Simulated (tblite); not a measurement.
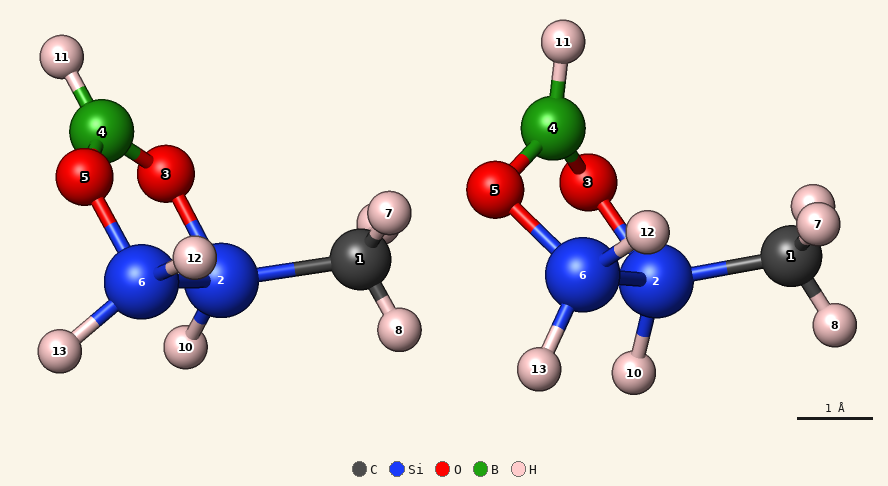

Two geometries of CH7BO2Si2, drawn at one scale. One is the start of a relaxation, the other its converged end. Style: ball-and-stick. Shown at a tilt.

Theory: tblite, GFN2-xTB geometry optimisation, gas phase. 

Question: Which of the two is the end point?

Answer: The left one is the relaxed one. The atom that moves furthest after the best rigid fit is an H atom (0.92 Å). Largest moves by element: H 0.92 Å, O 0.55 Å, C 0.21 Å, Si 0.17 Å, B 0.11 Å. Near-neighbour distances that change, for instance: B–O 1.471 → 1.348 Å, O–Si 1.726 → 1.655 Å, Si–Si 2.262 → 2.324 Å, C–Si 1.852 → 1.900 Å. Among the angles between lasting bonds that change: B–O–Si 101.9° → 120.9°, Si–O–B 106.6° → 120.6°, O–Si–H 112.7° → 102.6°. Among other motions, torsion angles change about B–O by about 60°, B–O by about 55°, O–Si by about 35°. Over 86 geometry steps the energy falls by 36.5 kcal/mol.

The GFN2-xTB geometry optimisation behind this (13 atoms in its input) needed 0.85 s of wall time on one thread of Arm Neoverse N1, with a peak memory of 0.18 GiB. The host was shared with other jobs, which can slow a run.
